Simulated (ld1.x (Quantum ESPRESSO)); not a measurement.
**Run report: F, pseudopotential generation**

Fluorine (F, Z = 9), core [He], reference valence 2s1.5 2p5.5, valence charge 7. Computed at this level: PAW potential, BLYP, scalar-relativistic, made with ld1.x (Quantum ESPRESSO) 7.5.

**The input**
```
 &input
   title='F', zed=9., rel=1, dft='BLYP', iswitch=3,
   config='[He] 2s1.5 2p5.5',
   nld=2, rlderiv=1.20, eminld=-4.0, emaxld=5.0, deld=0.02
 /
 &inputp
   pseudotype=3, lpaw=.true., tm=.true., lloc=-1, rcloc=0.90,
   nlcc=.true.,
   which_augfun='PSQ', rmatch_augfun=0.45,
   file_pseudopw='F.UPF', file_wfcaegen='ae.wfc', file_wfcncgen='nc.wfc', file_beta='beta', file_chi='chi', file_wfcusgen='us.wfc'
 /
4
2S  1  0   1.50   0.00  0.45  0.60  0.0
2S  1  0   0.00  -0.65  0.45  0.60  0.0
2P  2  1   5.50   0.00  0.85  1.10  0.0
2P  2  1   0.00  -0.25  0.85  1.10  0.0
 &test
   configts(1)='2s1.5 2p5.5'
 /
```

**Input of the test run**
```
 &input
   title='F', zed=9., rel=1, dft='BLYP', iswitch=2,
   config='[He] 2s1.5 2p5.5'
 /
 &test
   file_pseudo='F.UPF', nconf=8,
   configts(1)='2s1.5 2p5.5',
   configts(2)='2s2 2p5',
   configts(3)='2s2 2p4',
   configts(4)='2s2 2p3',
   configts(5)='2s2 2p4.5',
   configts(6)='2s2 2p2',
   configts(7)='2s2 2p5.3',
   configts(8)='2s1 2p5'
 /
```

Hardware: 1 CPU thread, shared host.

Run as:
```bash
ld1.x < F.in > F.out
```

**The program's output**
```
     Program LD1 v.7.5
     --------------------------- All-electron run ----------------------------

     F
     scalar relativistic calculation

     atomic number is  9.00
     dft =BLYP   lsd =0 sic =0 latt =0  beta=0.20 tr2=1.0E-14
     Exchange-correlation= BLYP
                           (   1   3   1   3   0   0   0)
     mesh =1105 r(mesh) =  99.76081 a.u. xmin = -7.00 dx = 0.01250
     1 Ry =  13.60569312 eV, c = 137.03599908

     n l     nl                  e(Ry)          e(Ha)          e(eV)
     1 0     1S 1( 2.00)       -48.8416       -24.4208      -664.5234
     2 0     2S 1( 1.50)        -2.2061        -1.1030       -30.0152
     2 1     2P 1( 5.50)        -0.8328        -0.4164       -11.3306

     final scf error:  7.0E-15 reached in  23 iterations

     Etot =    -198.988462 Ry,     -99.494231 Ha,   -2707.375953 eV

     Ekin =     198.856694 Ry,      99.428347 Ha,    2705.583156 eV
     Encl =    -476.493012 Ry,    -238.246506 Ha,   -6483.017699 eV
     Eh   =      99.191520 Ry,      49.595760 Ha,    1349.569382 eV
     Exc  =     -20.543664 Ry,     -10.271832 Ha,    -279.510792 eV

     normalization and overlap integrals

     s(1S/1S) =  1.000000  <r> =   0.1763  <r2> =    0.0420  r(max) =   0.1139
     s(2S/2S) =  1.000000  <r> =   1.0036  <r2> =    1.2295  r(max) =   0.7617
     s(2P/2P) =  1.000000  <r> =   1.1039  <r2> =    1.6375  r(max) =   0.7066

     ------------------------ End of All-electron run ------------------------

     --------------------- Generating PAW atomic setup --------------------

      Generating local potential from pseudized AE potential:
      Matching radius rcloc =   0.9000

      Local pseudo, rcloc= 0.907 Estimated cut-off energy=    29.82 Ry

      Computing core charge for nlcc:

       r > 0.28 : true rho core
       r < 0.28 : rho core = a sin(br)/r    a=  20.02  b=   9.03

      Integrated core pseudo-charge :   0.95
      Wfc-us  2S rcutus= 0.593  Estimated cut-off energy=   118.77 Ry
      Wfc-us  2S rcutus= 0.593  Estimated cut-off energy=   120.80 Ry
      Wfc-us  2P rcutus= 1.108  Estimated cut-off energy=    63.17 Ry
      Wfc-us  2P rcutus= 1.108  Estimated cut-off energy=    65.55 Ry

     Required augmentation: PSQ   radius:    0.450000

     Q pseudized with Bessel functions
     Expected ecutrho=    1163.7103 due to l1=  1   l2=  1

     Estimated PAW energy =  -58.577222 Ryd

     The PAW screened D coefficients
     1.21856     1.52356     0.00000     0.00000
     1.52356     1.90274     0.00000     0.00000
     0.00000     0.00000    -0.99358    -0.64894
     0.00000     0.00000    -0.64894    -0.42199

     The PAW descreened D coefficients (US)
     1.37334     1.69382     0.00000     0.00000
     1.69382     2.08756     0.00000     0.00000
     0.00000     0.00000     0.73511     0.54132
     0.00000     0.00000     0.54132     0.39719

     ------------------- End of pseudopotential generation -------------------

     --------------------------- All-electron run ----------------------------

     F
     scalar relativistic calculation

     atomic number is  9.00
     dft = SLA  LYP  B88  BLYP   lsd =0 sic =0 latt =0  beta=0.20 tr2=1.0E-14
     Exchange-correlation=  SLA  LYP  B88  BLYP
                           (   1   3   1   3   0   0   0)
     mesh =1105 r(mesh) =  99.76081 a.u. xmin = -7.00 dx = 0.01250
     1 Ry =  13.60569312 eV, c = 137.03599908

     n l     nl                  e(Ry)          e(Ha)          e(eV)
     1 0     1S 1( 2.00)       -48.8416       -24.4208      -664.5234
     2 0     2S 1( 1.50)        -2.2061        -1.1030       -30.0152
     2 1     2P 1( 5.50)        -0.8328        -0.4164       -11.3306

     final scf error:  7.0E-15 reached in  23 iterations

     Etot =    -198.988462 Ry,     -99.494231 Ha,   -2707.375953 eV

     Ekin =     198.856694 Ry,      99.428347 Ha,    2705.583156 eV
     Encl =    -476.493012 Ry,    -238.246506 Ha,   -6483.017699 eV
     Eh   =      99.191520 Ry,      49.595760 Ha,    1349.569382 eV
     Exc  =     -20.543664 Ry,     -10.271832 Ha,    -279.510792 eV

     normalization and overlap integrals

     s(1S/1S) =  1.000000  <r> =   0.1763  <r2> =    0.0420  r(max) =   0.1139
     s(2S/2S) =  1.000000  <r> =   1.0036  <r2> =    1.2295  r(max) =   0.7617
     s(2P/2P) =  1.000000  <r> =   1.1039  <r2> =    1.6375  r(max) =   0.7066

     ------------------------ End of All-electron run ------------------------

     Computing logarithmic derivative in   1.20207
     Computing logarithmic derivative in   1.20207
     Computing the partial wave expansion
     R is outside the sphere for l=    0 j= 0.00
     R is outside the sphere for l=    0 j= 0.00
     R is outside the sphere for l=    1 j= 0.00
     R is outside the sphere for l=    1 j= 0.00

     ---------------------- Testing the pseudopotential ----------------------

     F
     scalar relativistic calculation

     atomic number is  9.00   valence charge is  7.00
     dft = SLA  LYP  B88  BLYP   lsd =0 sic =0 latt =0  beta=0.20 tr2=1.0E-14
     mesh =1105 r(mesh) =  99.76081 xmin = -7.00 dx = 0.01250

     n l     nl             e AE (Ry)        e PS (Ry)    De AE-PS (Ry)
     1 0     2S   1( 1.50)       -2.20608       -2.20611        0.00004
     2 1     2P   1( 5.50)       -0.83279       -0.83280        0.00001

     eps = 3.4E-15  iter =  4

     Etot =    -198.988462 Ry,     -99.494231 Ha,   -2707.375953 eV
     Etotps =   -58.577321 Ry,     -29.288660 Ha,    -796.985049 eV

     Ekin =      49.846930 Ry,      24.923465 Ha,     678.202038 eV
     Encl =    -130.197872 Ry,     -65.098936 Ha,   -1771.432291 eV
     Ehrt =      42.317277 Ry,      21.158638 Ha,     575.755883 eV
     Ecxc =     -20.543656 Ry,     -10.271828 Ha,    -279.510680 eV
     (Ecc =      -2.805896 Ry,      -1.402948 Ha,     -38.176155 eV)

     ---------------------- End of pseudopotential test ----------------------
```

**Output of the test run (extracts)**
```
     ---------------------- Testing the pseudopotential ----------------------

     F
     scalar relativistic calculation

     atomic number is  9.00   valence charge is  7.00
     dft =SLA  LYP  B88  BLYP   lsd =0 sic =0 latt =0  beta=0.20 tr2=1.0E-14
     mesh =1105 r(mesh) =  99.76081 xmin = -7.00 dx = 0.01250

     n l     nl             e AE (Ry)        e PS (Ry)    De AE-PS (Ry)
     1 0     2S   1( 1.50)       -2.20608       -2.20611        0.00004
     2 1     2P   1( 5.50)       -0.83279       -0.83280        0.00001

     eps = 3.2E-15  iter =  4

     Etot =    -198.988462 Ry,     -99.494231 Ha,   -2707.375953 eV
     Etotps =   -58.577321 Ry,     -29.288660 Ha,    -796.985049 eV

     Ekin =      49.846930 Ry,      24.923465 Ha,     678.202038 eV
     Encl =    -130.197872 Ry,     -65.098936 Ha,   -1771.432291 eV
     Ehrt =      42.317277 Ry,      21.158638 Ha,     575.755883 eV
     Ecxc =     -20.543656 Ry,     -10.271828 Ha,    -279.510680 eV
     (Ecc =      -2.805896 Ry,      -1.402948 Ha,     -38.176155 eV)

     ---------------------- End of pseudopotential test ----------------------

     ---------------------- Testing the pseudopotential ----------------------

     F
     scalar relativistic calculation

     atomic number is  9.00   valence charge is  7.00
     dft =SLA  LYP  B88  BLYP   lsd =0 sic =0 latt =0  beta=0.20 tr2=1.0E-14
     mesh =1105 r(mesh) =  99.76081 xmin = -7.00 dx = 0.01250

     n l     nl             e AE (Ry)        e PS (Ry)    De AE-PS (Ry)
     1 0     2S   1( 2.00)       -2.18843       -2.18845        0.00002
     2 1     2P   1( 5.00)       -0.81740       -0.81743        0.00002

     eps = 3.9E-15  iter = 10

     Etot =    -199.674547 Ry,     -99.837273 Ha,   -2716.710608 eV
     Etotps =   -59.263415 Ry,     -29.631708 Ha,    -806.319843 eV
     dEtot_ae =      -0.686084 Ry
     dEtot_ps =      -0.686095 Ry,   Delta E=       0.000010 Ry

     Ekin =      50.597672 Ry,      25.298836 Ha,     688.416398 eV
     Encl =    -131.685224 Ry,     -65.842612 Ha,   -1791.668746 eV
     Ehrt =      42.442664 Ry,      21.221332 Ha,     577.461863 eV
     Ecxc =     -20.618527 Ry,     -10.309264 Ha,    -280.529358 eV
     (Ecc =      -2.805896 Ry,      -1.402948 Ha,     -38.176155 eV)

     ---------------------- End of pseudopotential test ----------------------

     ---------------------- Testing the pseudopotential ----------------------

     F
     scalar relativistic calculation

     atomic number is  9.00   valence charge is  7.00
     dft =SLA  LYP  B88  BLYP   lsd =0 sic =0 latt =0  beta=0.20 tr2=1.0E-14
     mesh =1105 r(mesh) =  99.76081 xmin = -7.00 dx = 0.01250

     n l     nl             e AE (Ry)        e PS (Ry)    De AE-PS (Ry)
     1 0     2S   1( 2.00)       -3.47293       -3.47331        0.00038
     2 1     2P   1( 4.00)       -2.08169       -2.08212        0.00043

     eps = 1.5E-15  iter =  7

     Etot =    -198.248647 Ry,     -99.124324 Ha,   -2697.310255 eV
     Etotps =   -57.837298 Ry,     -28.918649 Ha,    -786.916523 eV
     dEtot_ae =       0.739815 Ry
     dEtot_ps =       0.740023 Ry,   Delta E=      -0.000208 Ry

     Ekin =      49.152947 Ry,      24.576473 Ha,     668.759912 eV
     Encl =    -121.296258 Ry,     -60.648129 Ha,   -1650.319665 eV
     Ehrt =      33.909501 Ry,      16.954750 Ha,     461.362264 eV
     Ecxc =     -19.603487 Ry,      -9.801744 Ha,    -266.719033 eV
     (Ecc =      -2.805896 Ry,      -1.402948 Ha,     -38.176155 eV)

     ---------------------- End of pseudopotential test ----------------------

     ---------------------- Testing the pseudopotential ----------------------

     F
     scalar relativistic calculation

     atomic number is  9.00   valence charge is  7.00
     dft =SLA  LYP  B88  BLYP   lsd =0 sic =0 latt =0  beta=0.20 tr2=1.0E-14
     mesh =1105 r(mesh) =  99.76081 xmin = -7.00 dx = 0.01250

     n l     nl             e AE (Ry)        e PS (Ry)    De AE-PS (Ry)
     1 0     2S   1( 2.00)       -4.98788       -4.98983        0.00196
     2 1     2P   1( 3.00)       -3.60455       -3.60644        0.00189

     eps = 4.1E-15  iter = 14

     Etot =    -195.425582 Ry,     -97.712791 Ha,   -2658.900493 eV
     Etotps =   -55.013093 Ry,     -27.506547 Ha,    -748.491261 eV
     dEtot_ae =       3.562881 Ry
     dEtot_ps =       3.564228 Ry,   Delta E=      -0.001347 Ry

     Ekin =      46.224161 Ry,      23.112081 Ha,     628.911750 eV
     Encl =    -108.091942 Ry,     -54.045971 Ha,   -1470.665792 eV
     Ehrt =      25.205637 Ry,      12.602818 Ha,     342.940158 eV
     Ecxc =     -18.350949 Ry,      -9.175474 Ha,    -249.677378 eV
     (Ecc =      -2.805896 Ry,      -1.402948 Ha,     -38.176155 eV)

     ---------------------- End of pseudopotential test ----------------------

     ---------------------- Testing the pseudopotential ----------------------

     F
     scalar relativistic calculation

     atomic number is  9.00   valence charge is  7.00
     dft =SLA  LYP  B88  BLYP   lsd =0 sic =0 latt =0  beta=0.20 tr2=1.0E-14
     mesh =1105 r(mesh) =  99.76081 xmin = -7.00 dx = 0.01250

     n l     nl             e AE (Ry)        e PS (Ry)    De AE-PS (Ry)
     1 0     2S   1( 2.00)       -2.79838       -2.79848        0.00010
     2 1     2P   1( 4.50)       -1.41424       -1.41436        0.00013

     eps = 6.0E-15  iter = 10

     Etot =    -199.119800 Ry,     -99.559900 Ha,   -2709.162892 eV
     Etotps =   -58.708611 Ry,     -29.354305 Ha,    -798.771338 eV
     dEtot_ae =      -0.131338 Ry
     dEtot_ps =      -0.131290 Ry,   Delta E=      -0.000048 Ry

     Ekin =      50.042625 Ry,      25.021312 Ha,     680.864599 eV
     Encl =    -126.857681 Ry,     -63.428841 Ha,   -1725.986680 eV
     Ehrt =      38.251505 Ry,      19.125753 Ha,     520.438243 eV
     Ecxc =     -20.145060 Ry,     -10.072530 Ha,    -274.087500 eV
     (Ecc =      -2.805896 Ry,      -1.402948 Ha,     -38.176155 eV)

     ---------------------- End of pseudopotential test ----------------------

     ---------------------- Testing the pseudopotential ----------------------

     F
     scalar relativistic calculation

     atomic number is  9.00   valence charge is  7.00
     dft =SLA  LYP  B88  BLYP   lsd =0 sic =0 latt =0  beta=0.20 tr2=1.0E-14
     mesh =1105 r(mesh) =  99.76081 xmin = -7.00 dx = 0.01250

     n l     nl             e AE (Ry)        e PS (Ry)    De AE-PS (Ry)
     1 0     2S   1( 2.00)       -6.69609       -6.70098        0.00489
     2 1     2P   1( 2.00)       -5.35398       -5.35765        0.00367

     eps = 7.0E-16  iter = 11

     Etot =    -190.964406 Ry,     -95.482203 Ha,   -2598.203112 eV
     Etotps =   -50.548953 Ry,     -25.274477 Ha,    -687.753543 eV
     dEtot_ae =       8.024056 Ry
     dEtot_ps =       8.028368 Ry,   Delta E=      -0.004312 Ry

     Ekin =      41.563079 Ry,      20.781539 Ha,     565.494495 eV
     Encl =     -92.225146 Ry,     -46.112573 Ha,   -1254.787036 eV
     Ehrt =      17.031887 Ry,       8.515943 Ha,     231.730627 eV
     Ecxc =     -16.918773 Ry,      -8.459386 Ha,    -230.191629 eV
     (Ecc =      -2.805896 Ry,      -1.402948 Ha,     -38.176155 eV)

     ---------------------- End of pseudopotential test ----------------------

     ---------------------- Testing the pseudopotential ----------------------

     F
     scalar relativistic calculation

     atomic number is  9.00   valence charge is  7.00
     dft =SLA  LYP  B88  BLYP   lsd =0 sic =0 latt =0  beta=0.20 tr2=1.0E-14
     mesh =1105 r(mesh) =  99.76081 xmin = -7.00 dx = 0.01250

     n l     nl             e AE (Ry)        e PS (Ry)    De AE-PS (Ry)
     1 0     2S   1( 2.00)       -1.85865       -1.85867        0.00001
     2 1     2P   1( 5.30)       -0.49767       -0.49768        0.00001

     eps = 4.8E-16  iter = 10

     Etot =    -199.871011 Ry,     -99.935506 Ha,   -2719.383646 eV
     Etotps =   -59.459899 Ry,     -29.729949 Ha,    -808.993134 eV
     dEtot_ae =      -0.882549 Ry
     dEtot_ps =      -0.882578 Ry,   Delta E=       0.000029 Ry

     Ekin =      50.787794 Ry,      25.393897 Ha,     691.003134 eV
     Encl =    -134.203789 Ry,     -67.101894 Ha,   -1825.935567 eV
     Ehrt =      44.820602 Ry,      22.410301 Ha,     609.815351 eV
     Ecxc =     -20.864505 Ry,     -10.432252 Ha,    -283.876052 eV
     (Ecc =      -2.805896 Ry,      -1.402948 Ha,     -38.176155 eV)

     ---------------------- End of pseudopotential test ----------------------

     ---------------------- Testing the pseudopotential ----------------------

     F
     scalar relativistic calculation

     atomic number is  9.00   valence charge is  7.00
     dft =SLA  LYP  B88  BLYP   lsd =0 sic =0 latt =0  beta=0.20 tr2=1.0E-14
     mesh =1105 r(mesh) =  99.76081 xmin = -7.00 dx = 0.01250

     n l     nl             e AE (Ry)        e PS (Ry)    De AE-PS (Ry)
     1 0     2S   1( 1.00)       -3.48525       -3.48565        0.00040
     2 1     2P   1( 5.00)       -2.08966       -2.09005        0.00039

     eps = 1.1E-15  iter =  9

     Etot =    -196.855233 Ry,     -98.427616 Ha,   -2678.351890 eV
     Etotps =   -56.443901 Ry,     -28.221950 Ha,    -767.958392 eV
     dEtot_ae =       2.133229 Ry
     dEtot_ps =       2.133420 Ry,   Delta E=      -0.000191 Ry

     Ekin =      47.620700 Ry,      23.810350 Ha,     647.912634 eV
     Encl =    -118.420454 Ry,     -59.210227 Ha,   -1611.192357 eV
     Ehrt =      33.835354 Ry,      16.917677 Ha,     460.353437 eV
     Ecxc =     -19.479500 Ry,      -9.739750 Ha,    -265.032106 eV
     (Ecc =      -2.805896 Ry,      -1.402948 Ha,     -38.176155 eV)

     ---------------------- End of pseudopotential test ----------------------
```

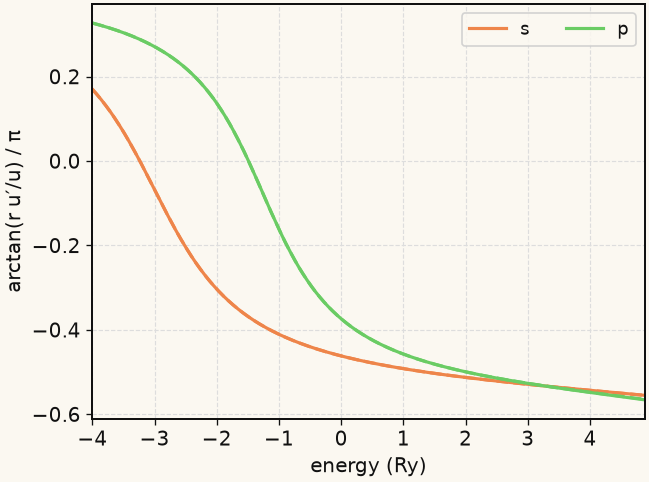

Fig. 1: Unwrapped phase arctan(r u′/u) in units of π against energy, all-electron (solid) and pseudo (dashed); the pseudo phase is matched to the all-electron one at the reference energy. Here u = r R(r).

- Poles, where the radial function vanishes at the test radius: s: all-electron at 1.4 Ry, pseudo at 1.4 Ry; p: all-electron at 2.0 Ry, pseudo at 2.0 Ry.
- Ghost states: the plot shows none: the two phases stay within 0.01 rad of each other in all channels drawn. The separate test gives: ghost state below the valence levels: s at -646.6 eV. The bound ghosts lie below the range of the plot.
- Range over which the phases agree within 0.05 rad: s: over the whole range drawn; p: over the whole range drawn.

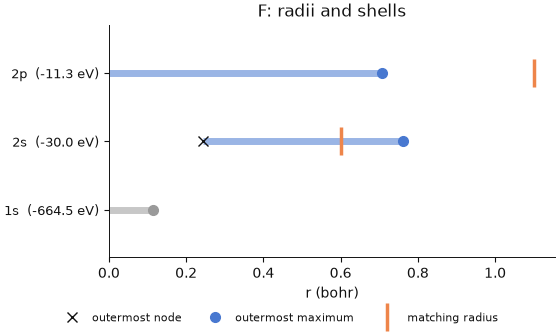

Fig. 2: Outer shells of the all-electron reference atom: each bar runs from the outermost node (or the nucleus) to the outermost maximum of u(r); the tick is the radius chosen for the pseudo-wave. Shells without a tick have no pseudo-wave of their own. Levels, nodes and maxima are from ld1.x, scalar-relativistic.

- Radii against the shells: 2s: 0.60 bohr, between node and maximum; 2p: 1.10 bohr, outside the maximum.

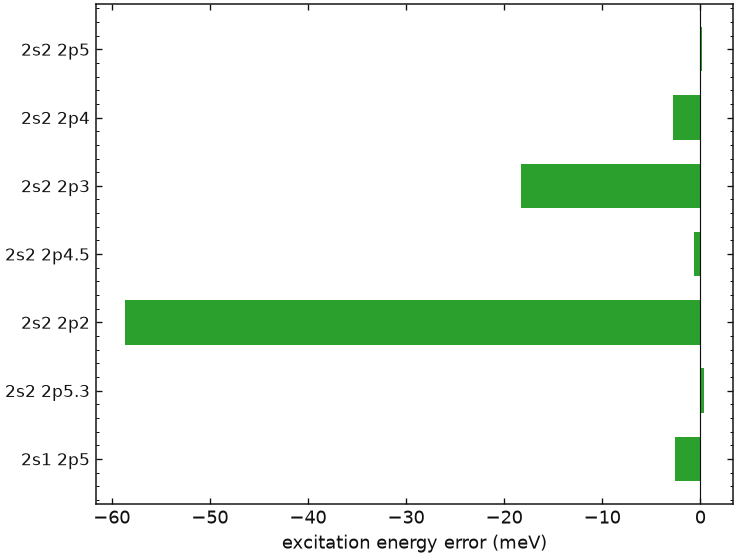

Fig. 3: Errors, all-electron minus pseudo, of the energies of valence configurations relative to the unpolarised reference 2s1.5 2p5.5.

- Worst configuration: 2s2 2p2 (charge +3): the error is -59 meV on an all-electron energy of +109.17 eV relative to the reference, or 0.054 %.
- Configurations within 10 meV and within 50 meV: 5 and 6 of 7.
- Errors in meV: 2s2 2p5: +0.1; 2s2 2p4: -2.8; 2s2 2p3: -18; 2s2 2p4.5: -0.7; 2s2 2p2: -59; 2s2 2p5.3: +0.4; 2s1 2p5: -2.6. The potential isn't sound: its ghost test gives ghost state below the valence levels: s at -646.6 eV.

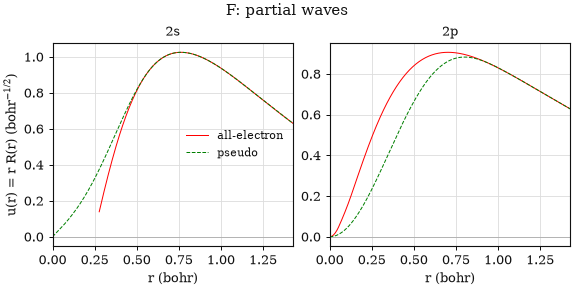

Fig. 4: All-electron valence functions (solid) with their pseudo partners (dashed). The innermost oscillations of some all-electron curves aren't drawn. Reference configuration 2s1.5 2p5.5.

- Matching radii: 2s at 0.60 bohr; 2p at 1.10 bohr. The curves merge smoothly, so the plot gives these only roughly.
- Nodes of the pseudo-waves: 2s has no node; 2p has no node.

**Key numbers**

- outcome: generated, with a ghost state
- cutoffs needed: 100 Ry and 140 Ry (the cutoffs, on a coarse ladder, from which the occupation-weighted sum of valence levels, in a spherical-Bessel basis at the reference potential, stays within 10 and 1 mRy of its value at 400 Ry); ghost states and empty shells don't enter this sum
- ghost test: ghost state below the valence levels: s at -646.6 eV (spherical-Bessel basis up to 400 Ry, 20 bohr box)
- largest excitation error: -59 meV (all-electron minus pseudo) for 2s2 2p2, out of 7 test configurations
- lowest eigenvalue of the overlap operator S in a Bessel basis (separate test): 0.73 (s channel)
- density cutoff estimated by the generator: 1164 Ry
- range over which the phases arctan(r u′/u) at the test radius agree within 0.05 rad (a looser test near the poles than one of phase shifts): s: over the whole range computed; p: over the whole range computed
- wall time: 1.4 s

**Notes**

The potential has a bound ghost state, so it can't be used as it stands.
